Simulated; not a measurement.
# Distances in 63SiO₂–14B₂O₃–11Na₂O–11CaO (mol %) glass

A 63SiO₂–14B₂O₃–11Na₂O–11CaO (mol %) glass at 2.41 g/cm³. The cell comes from a melt at 3000 K, run with Guillot and Sator's pair potential (2007) with the boron terms of Wang and co-workers (2018) and cooled to 300 K at 30 K/ps. After that cell and atoms were relaxed with PBE, which took the density from 2.46 to 2.41 g/cm³. g(r) compares the number of pairs at each distance with that of a uniform spread of atoms; distances are smeared by 0.07 Å. Other pairs aren't drawn.

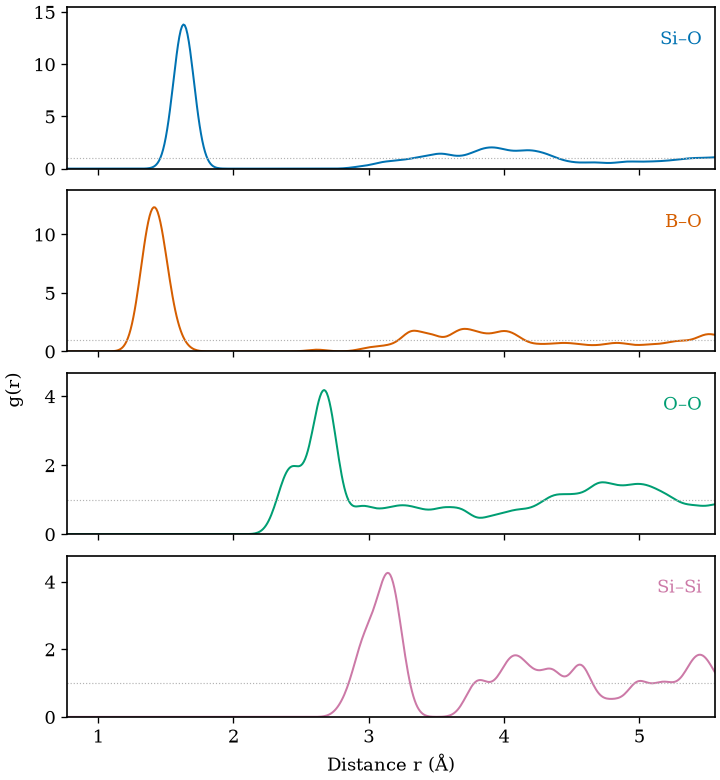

The Si–O bonds average 1.64 Å, with a spread of 0.03 Å, and no Si–O pair lies between 1.72 and 2.91 Å, so neighbours can be counted without a choice of cutoff: every Si atom has four. The B–O bonds average 1.43 Å, with a spread of 0.06 Å, and no B–O pair lies between 1.60 and 2.61 Å, so neighbours can be counted without a choice of cutoff: 3.40 for each B atom on average. Beyond 5.6 Å, half the width of the box, the cell's own copies would show.

Unless a measurement is named, the values are calculated.

Cost of the run (cell relaxation, PBE, Na8Ca4Si22B10O67, 111 atoms, k-mesh 1×1×1, cutoff 420 eV): 5.7 min of wall time on 4 threads of Intel Xeon Platinum 8488C (Sapphire Rapids), shared host.
